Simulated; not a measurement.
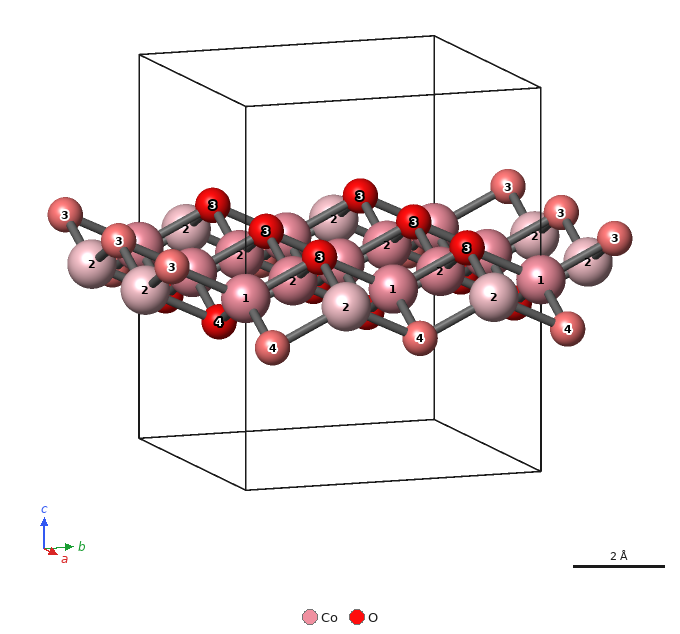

The starting structure (ball-and-stick view of the 2 × 2 repeat of the cell, with the vacuum cut short, seen slightly off an axis; neighbours outside the cell are drawn fainter; atoms are numbered from 1 in the order of the input). An atom can appear more than once, as a periodic image. Near neighbours in the periodic cell (some may lie outside the picture): Co has 4 O at 1.92 Å; O has 4 Co at 1.92 Å.

**CoO: geometry relaxation (part 1 of 3)**

The run: geometry relaxation of CoO (slab, 4 atoms in the cell). Method and program: DFT PBE+D3(BJ), scalar-relativistic, plane waves, PAW, spin-polarised.

Figures and captions count atoms from 1; the log counts them from 0 in places.

### Output
```
Engine: dft, x86_64-unknown-linux-gnu
Pseudopotentials: kind: paw
Pseudopotential: Co, paw, valence charge 17, recommended cutoff 420 eV (normal), Co.paw
Pseudopotential: O, paw, valence charge 6, recommended cutoff 420 eV (normal), O.paw
Functional definition: PBE
  parameter kappa = 0.804
  parameter beta = 0.06672455060314922
  exchange = pbe_x(kappa = kappa, mu = beta*pi^2/3)
  correlation = pbe_c(beta = beta)
Crystal: 4 atoms, lattice volume = 362.803 Å³
Basis set: ecut = 420 eV, 7057 PW (Γ), exchange–correlation on 48×48×432 points (8 copies of the dense FFT grid, shifted against one another)
Bands: 29, of which v1, the nominal top of the filled ones, is band 23 counted from 1 (22 counted from 0)
Symmetry: 16 space group operations
Space group: P4/nmm (ITA 129), of the structure as read, at distance tolerance 7.1e-5 Å
Magnetic group: BNS 129.411 (UNI 1071), of the structure as read, at distance tolerance 7.1e-5 Å
k-points: 28 of 144
Non-local potential: Co, projectors of the file, l = 0: 3, l = 1: 2, l = 2: 3, l = 3: 1
Non-local potential: O, projectors of the file, l = 0: 2, l = 1: 2, l = 2: 1
PAW form: soft (Blöchl's): semilocal exchange-correlation on the pseudo side does not see the compensation charge
PAW one-centre angular grid: Co, 590 points (default); XC on 64 Gauss nodes
PAW one-centre angular grid: O, 110 points (default); XC on 64 Gauss nodes
Initial density: superposition of atomic densities (neutral atoms: chi_scale 0, normalization atom)
Starting moments: Σ|m| = 1.98 μB on 2 of 4 sites
Initial wavefunctions: pseudopotential atomic-orbital guess
Functional: x = pbe(κ = 0.804, μ = 0.2195149727645171), c = pbe(β = 0.06672455060314922)
SCF iter   1: F=—  HF=-11382.946870 eV  |F-HF|=—  |Δ(HF+E_count)|=         —  Δρ=2.77e-2 (↑2.49e-2 ↓2.77e-2)  dr2=7.80e0  dr2_m=4.73e-1  M=2.522 μB ∫|m|=2.536 μB  β_m=0.30  ethr=3.10e-3  ⟨swp⟩=12.8  Hψ=11434  notcnv=0
Mixer restart at iter 1: flushing history
preconditioner: auto → LDOS  [metal: Δε(μ)=0.002 eV  Ē_g=9.375 eV  σ=0.100 eV  W_gap=0.01  n_scr=46 (ndim 8)  ℏωp=10.7 eV  f_vac=0.834  D(μ)=9.91/eV (n_scr^D=72)]
spin=Collinear: LDOS preconditioning applied to the charge; magnetization (m = ρ↑ − ρ↓) channel mixes plain (no charge-response kernel on spin).
SCF iter   2: F=—  HF=-11383.996965 eV  |F-HF|=—  |Δ(HF+E_count)|=    1.05e0  Δρ=2.61e-2 (↑1.88e-2 ↓2.61e-2)  dr2=5.60e0  dr2_m=2.85e-1  M=2.550 μB ∫|m|=2.572 μB  β_m=0.45  ethr=3.10e-3  ⟨swp⟩=3.6  Hψ=3662  notcnv=0  defer=50
SCF iter   3: F=—  HF=-11384.085112 eV  |F-HF|=—  |Δ(HF+E_count)|=   8.81e-2  Δρ=1.55e-2 (↑1.20e-2 ↓1.55e-2)  dr2=2.11e0  dr2_m=6.75e-2  M=2.646 μB ∫|m|=2.678 μB  β_m=0.70  ethr=3.10e-3  ⟨swp⟩=3.9  Hψ=2998  notcnv=0  defer=51
SCF iter   4: F=—  HF=-11383.676577 eV  |F-HF|=—  |Δ(HF+E_count)|=   4.09e-1  Δρ=3.28e-3 (↑3.28e-3 ↓2.71e-3)  dr2=3.12e-2  dr2_m=1.35e-2  M=2.659 μB ∫|m|=2.699 μB  β_m=0.74  ethr=3.10e-3  ⟨swp⟩=3.5  Hψ=3287  notcnv=0  defer=50
SCF iter   5: F=—  HF=-11383.801545 eV  |F-HF|=—  |Δ(HF+E_count)|=         —  Δρ=3.84e-3 (↑3.84e-3 ↓3.06e-3)  dr2=4.97e-3  dr2_m=3.75e-2  M=2.429 μB ∫|m|=2.478 μB  β_m=0.74  ethr=6.77e-5  ⟨swp⟩=3.4  Hψ=4234  notcnv=0  defer=60
SCF iter   6: F=—  HF=-11383.804640 eV  |F-HF|=—  |Δ(HF+E_count)|=   3.09e-3  Δρ=1.83e-3 (↑1.75e-3 ↓1.83e-3)  dr2=3.70e-3  dr2_m=8.98e-3  M=2.374 μB ∫|m|=2.422 μB  β_m=0.87  ethr=1.08e-5  ⟨swp⟩=3.1  Hψ=3695  notcnv=0  defer=60
SCF iter   7: F=—  HF=-11383.804718 eV  |F-HF|=—  |Δ(HF+E_count)|=   7.83e-5  Δρ=4.84e-4 (↑4.34e-4 ↓4.84e-4)  dr2=1.23e-3  dr2_m=3.90e-4  M=2.329 μB ∫|m|=2.377 μB  β_m=0.93  ethr=8.03e-6  ⟨swp⟩=2.9  Hψ=2915  notcnv=0  defer=60
SCF iter   8: F=—  HF=-11383.805309 eV  |F-HF|=—  |Δ(HF+E_count)|=   5.91e-4  Δρ=1.34e-4 (↑5.64e-5 ↓1.34e-4)  dr2=1.19e-4  dr2_m=9.11e-6  M=2.323 μB ∫|m|=2.370 μB  β_m=0.97  ethr=2.67e-6  ⟨swp⟩=2.9  Hψ=2938  notcnv=0  defer=60
SCF iter   9: F=—  HF=-11383.805420 eV  |F-HF|=—  |Δ(HF+E_count)|=   1.12e-4  Δρ=8.24e-5 (↑6.45e-5 ↓8.24e-5)  dr2=1.02e-5  dr2_m=1.55e-5  M=2.319 μB ∫|m|=2.367 μB  β_m=0.98  ethr=2.58e-7  ⟨swp⟩=3.2  Hψ=3344  notcnv=0  defer=60
SCF iter  10: F=—  HF=-11383.805430 eV  |F-HF|=—  |Δ(HF+E_count)|=   1.01e-5  Δρ=1.33e-5 (↑6.95e-6 ↓1.33e-5)  dr2=3.14e-7  dr2_m=2.59e-7  M=2.318 μB ∫|m|=2.366 μB  β_m=0.99  ethr=2.21e-8  ⟨swp⟩=3.2  Hψ=3549  notcnv=0  defer=60
SCF iter  11: F=—  HF=-11383.805431 eV  |F-HF|=—  |Δ(HF+E_count)|=   1.54e-7  Δρ=2.95e-6 (↑2.95e-6 ↓2.28e-6)  dr2=3.87e-8  dr2_m=3.86e-9  M=2.318 μB ∫|m|=2.366 μB  β_m=0.98  ethr=6.84e-10  ⟨swp⟩=3.7  Hψ=3972  notcnv=0  defer=60
iter 12 did not close the SCF: its close was put off until two iterations running show no level that it waits for move by more than its bar (scf_convergence_deferred on its scf_iter line)
SCF iter  12: F=-11383.805431 eV  HF=-11383.805431 eV  |F-HF|=6.37e-8  |Δ(HF+E_count)|=   1.00e-7  Δρ=5.04e-7 (↑4.97e-7 ↓5.04e-7)  dr2=3.21e-9  dr2_m=1.57e-10  M=2.318 μB ∫|m|=2.366 μB  β_m=0.99  ethr=8.41e-11  ⟨swp⟩=20.3  Hψ=17955  notcnv=0
SCF iter  13: F=-11383.805431 eV  HF=-11383.805431 eV  |F-HF|=3.09e-11  |Δ(HF+E_count)|=   6.56e-8  Δρ=6.89e-8 (↑6.89e-8 ↓5.24e-8)  dr2=2.02e-11  dr2_m=6.79e-12  M=2.318 μB ∫|m|=2.366 μB  ethr=6.98e-12  ⟨swp⟩=11.6  Hψ=11797  notcnv=0
SCF 1 converged in 13 iterations: F = -11383.805431 eV  dr2 = 2.02e-11
  greatest PAW one-centre occupation: 1.002 electrons in one spin orbital (limit 2), on the Co atom at site 1 (counted from 0), in its partial waves of l = 1
relax step   1: F+E_penalty+E_count = -11383.80543076 eV  Δ(F+E_penalty+E_count) = +0.000e0 eV  max|allowed force component| = 6.848e-3 eV/Å  Δτ_max = 0.0000 Å  P = +0.420 N/m  Ω = 362.803 Å³  fix = [c, alpha, beta]  reactions: c +0.000 N/m  (13 SCF iters, dr2 threshold 1.00e-7 eV, accepted)
Crystal: 4 atoms, lattice volume = 363.577 Å³
Initial density: handed on by an earlier stage of this run
Starting moments: Σ|m| = 1.98 μB on 2 of 4 sites; this step starts from the density that it was given
Initial wavefunctions: those handed on with the density
iter 1 solved again at ethr=7.67e-8 eV; its pass at ethr=3.10e-3 eV (dr2=3.53e-5 eV) is discarded
SCF iter   1: F=—  HF=-11383.805593 eV  |F-HF|=—  |Δ(HF+E_count)|=         —  Δρ=2.56e-4 (↑2.56e-4 ↓1.67e-4)  dr2=4.67e-5  dr2_m=1.33e-4  M=2.332 μB ∫|m|=2.379 μB  β_m=0.65  ethr=7.67e-8  ⟨swp⟩=4.0  Hψ=9497  notcnv=0
preconditioner: auto → LDOS  [metal: Δε(μ)=0.050 eV  Ē_g=8.799 eV  σ=0.100 eV  W_gap=0.27  n_scr=12 (ndim 8)  ℏωp=10.7 eV  f_vac=0.852  D(μ)=4.22/eV (n_scr^D=12)]
spin=Collinear: LDOS preconditioning applied to the charge; magnetization (m = ρ↑ − ρ↓) channel mixes plain (no charge-response kernel on spin).
SCF iter   2: F=—  HF=-11383.805608 eV  |F-HF|=—  |Δ(HF+E_count)|=   1.49e-5  Δρ=1.37e-4 (↑1.37e-4 ↓8.96e-5)  dr2=1.15e-5  dr2_m=4.03e-5  M=2.334 μB ∫|m|=2.381 μB  β_m=0.65  ethr=7.67e-8  ⟨swp⟩=2.5  Hψ=2311  notcnv=0
SCF iter   3: F=—  HF=-11383.805617 eV  |F-HF|=—  |Δ(HF+E_count)|=   9.32e-6  Δρ=3.37e-5 (↑2.43e-5 ↓3.37e-5)  dr2=4.74e-7  dr2_m=2.56e-6  M=2.337 μB ∫|m|=2.384 μB  β_m=0.78  ethr=2.50e-8  ⟨swp⟩=2.4  Hψ=2391  notcnv=0
SCF iter   4: F=—  HF=-11383.805627 eV  |F-HF|=—  |Δ(HF+E_count)|=   9.74e-6  Δρ=5.58e-6 (↑4.50e-6 ↓5.58e-6)  dr2=2.02e-7  dr2_m=1.42e-8  M=2.338 μB ∫|m|=2.385 μB  β_m=0.85  ethr=1.03e-9  ⟨swp⟩=3.6  Hψ=3928  notcnv=0
iter 5 did not close the SCF: its close was put off until two iterations running show no level that it waits for move by more than its bar (scf_convergence_deferred on its scf_iter line)
SCF iter   5: F=-11383.805628 eV  HF=-11383.805628 eV  |F-HF|=2.54e-7  |Δ(HF+E_count)|=   8.01e-7  Δρ=3.97e-6 (↑1.94e-6 ↓3.97e-6)  dr2=6.06e-8  dr2_m=5.71e-9  M=2.338 μB ∫|m|=2.385 μB  β_m=0.73  ethr=4.39e-10  ⟨swp⟩=16.2  Hψ=16150  notcnv=0
iter 6 did not close the SCF: its close was put off until two iterations running show no level that it waits for move by more than its bar (scf_convergence_deferred on its scf_iter line)
SCF iter   6: F=-11383.805628 eV  HF=-11383.805628 eV  |F-HF|=2.16e-7  |Δ(HF+E_count)|=   8.66e-8  Δρ=1.28e-6 (↑1.28e-6 ↓8.18e-7)  dr2=2.56e-9  dr2_m=2.35e-9  M=2.338 μB ∫|m|=2.385 μB  β_m=0.72  ethr=1.32e-10  ⟨swp⟩=10.3  Hψ=12645  notcnv=0
SCF iter   7: F=-11383.805628 eV  HF=-11383.805628 eV  |F-HF|=8.02e-9  |Δ(HF+E_count)|=   2.09e-7  Δρ=2.91e-7 (↑2.35e-7 ↓2.91e-7)  dr2=9.99e-11  dr2_m=1.79e-10  M=2.338 μB ∫|m|=2.385 μB  ethr=5.56e-12  ⟨swp⟩=10.8  Hψ=12623  notcnv=0
SCF 2 converged in 7 iterations: F = -11383.805628 eV  dr2 = 9.99e-11
[... from here on the iterations of each SCF are left out, up to the last one ...]
relax step   2: F+E_penalty+E_count = -11383.80562805 eV  Δ(F+E_penalty+E_count) = -1.973e-4 eV  max|allowed force component| = 6.671e-3 eV/Å  Δτ_max = 0.0020 Å  P = +0.298 N/m  Ω = 363.577 Å³  energy of the carried Pulay correction = -3.806e-4 eV  fix = [c, alpha, beta]  reactions: c +0.000 N/m  (7 SCF iters, dr2 threshold 3.26e-7 eV, accepted)
Crystal: 4 atoms, lattice volume = 367.130 Å³
Basis set: ecut = 420 eV, 7145 PW (Γ), exchange–correlation on 48×48×432 points (8 copies of the dense FFT grid, shifted against one another)
preconditioner: auto → LDOS  [metal: Δε(μ)=0.025 eV  Ē_g=8.773 eV  σ=0.100 eV  W_gap=0.14  n_scr=12 (ndim 8)  ℏωp=10.6 eV  f_vac=0.853  D(μ)=4.37/eV (n_scr^D=14)]
spin=Collinear: LDOS preconditioning applied to the charge; magnetization (m = ρ↑ − ρ↓) channel mixes plain (no charge-response kernel on spin).
SCF 3 converged in 9 iterations: F = -11383.805096 eV  dr2 = 3.20e-11
relax step   3: F+E_penalty+E_count = -11383.80509646 eV  Δ(F+E_penalty+E_count) = +5.316e-4 eV  max|allowed force component| = 1.909e-2 eV/Å  Δτ_max = 0.0143 Å  P = -0.084 N/m  Ω = 367.130 Å³  energy of the carried Pulay correction = -2.118e-3 eV  fix = [c, alpha, beta]  reactions: c +0.000 N/m  (9 SCF iters, dr2 threshold 1.64e-7 eV, accepted)
Crystal: 4 atoms, lattice volume = 367.087 Å³
preconditioner: auto → LDOS  [metal: Δε(μ)=0.036 eV  Ē_g=8.774 eV  σ=0.100 eV  W_gap=0.20  n_scr=12 (ndim 8)  ℏωp=10.6 eV  f_vac=0.852  D(μ)=4.36/eV (n_scr^D=14)]
spin=Collinear: LDOS preconditioning applied to the charge; magnetization (m = ρ↑ − ρ↓) channel mixes plain (no charge-response kernel on spin).
SCF 4 converged in 7 iterations: F = -11383.805160 eV  dr2 = 2.20e-10
relax step   4: F+E_penalty+E_count = -11383.80515992 eV  Δ(F+E_penalty+E_count) = -6.346e-5 eV  max|allowed force component| = 4.939e-3 eV/Å  Δτ_max = 0.0016 Å  P = -0.020 N/m  Ω = 367.087 Å³  energy of the carried Pulay correction = -2.098e-3 eV  fix = [c, alpha, beta]  reactions: c +0.000 N/m  (7 SCF iters, dr2 threshold 2.28e-8 eV, accepted)
Initial wavefunctions: pseudopotential atomic-orbital guess (no wavefunctions were taken with the density)
preconditioner: auto → LDOS  [metal: Δε(μ)=0.036 eV  Ē_g=8.745 eV  σ=0.100 eV  W_gap=0.20  n_scr=12 (ndim 8)  ℏωp=10.6 eV  f_vac=0.852  D(μ)=4.35/eV (n_scr^D=12)]
spin=Collinear: LDOS preconditioning applied to the charge; magnetization (m = ρ↑ − ρ↓) channel mixes plain (no charge-response kernel on spin).
SCF 5 converged in 11 iterations: F = -11383.807376 eV  dr2 = 1.58e-12
relax step   5: F+E_penalty+E_count = -11383.80737600 eV  Δ(F+E_penalty+E_count) = -2.216e-3 eV  max|allowed force component| = 5.060e-3 eV/Å  Δτ_max = 0.0000 Å  P = +0.016 N/m  Ω = 367.087 Å³  fix = [c, alpha, beta]  reactions: c +0.000 N/m  stress off target by 1.64e-2 N/m on what of the cell is left free  SCF on the basis re-selected at this cell (its energy is not comparable with the rows above)  (11 SCF iters)
basis re-selected at this cell: Δ(F+E_penalty+E_count) = -2.216e-3 eV, ΔP = +0.036 N/m vs the last step (what re-selecting the basis moved, of the pressure what is left beyond the Pulay correction that the steps carried, after the strain that the cell walked since its last selection, with what the two solves' SCF thresholds leave and, on support functions, any second-order correction that the steps lacked; it is no measure of the basis error at this ecutwfc). This SCF's stress stands 1.64e-2 N/m from its target on what of the cell is left free (relax.cell.stress_2d_tol is 2.00e-2 N/m) and its largest allowed force component is 5.06e-3 eV/Å (relax.f_tol is 5.00e-3 eV/Å): not within both, so this SCF does not close the relaxation
preconditioner: auto → LDOS  [metal: Δε(μ)=0.034 eV  Ē_g=8.778 eV  σ=0.100 eV  W_gap=0.19  n_scr=12 (ndim 8)  ℏωp=10.6 eV  f_vac=0.852  D(μ)=4.34/eV (n_scr^D=12)]
spin=Collinear: LDOS preconditioning applied to the charge; magnetization (m = ρ↑ − ρ↓) channel mixes plain (no charge-response kernel on spin).
SCF 6 converged in 10 iterations: F = -11383.807371 eV  dr2 = 7.52e-13
```

A run of the PBE+D3(BJ) cell relaxation behind this (4 atoms in its input) needed 2.7 min on 2 threads of Intel Xeon 6975P-C (Granite Rapids), with a peak memory of 0.93 GiB. The command was `dft run input.yaml --threads 2 --pin off --max-ram 5120MiB --backend cpu --events-out ev --progress --plain --runs-dir out`. The host was shared with other jobs. The program was a development build.
